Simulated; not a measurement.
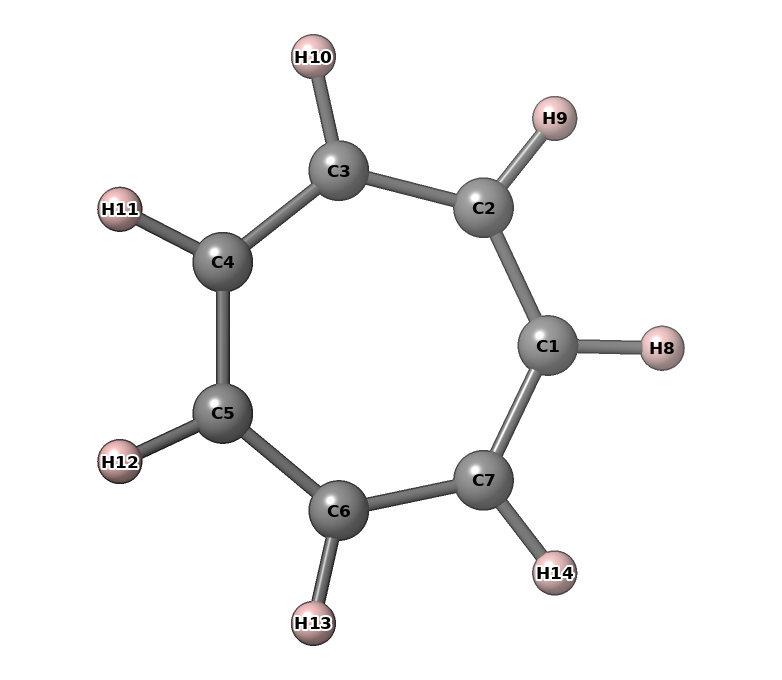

(Drawn from a calculation with the program.)

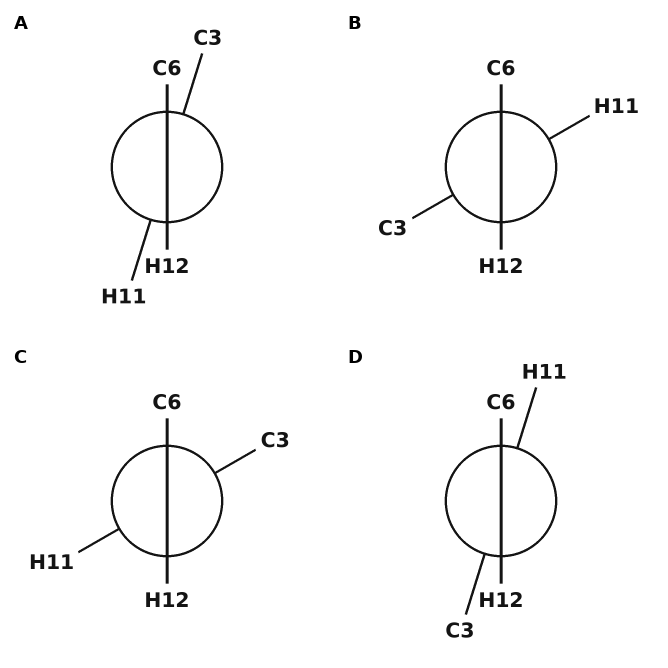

Atoms fade into the background with distance from the viewer. Bonds that would overlap in a projection are set slightly apart. The species has charge −1 and is a spin triplet. Geometry: a fixed input geometry, not necessarily a minimum.

Question: Which Newman projection shows the view along C5–C4, with C5 in front?

Answer: A. The torsion angle C6–C5–C4–C3 is 0°, synperiplanar (eclipsed).

The spin state was imposed, and no run here compares it with a lower spin, which may lie lower.
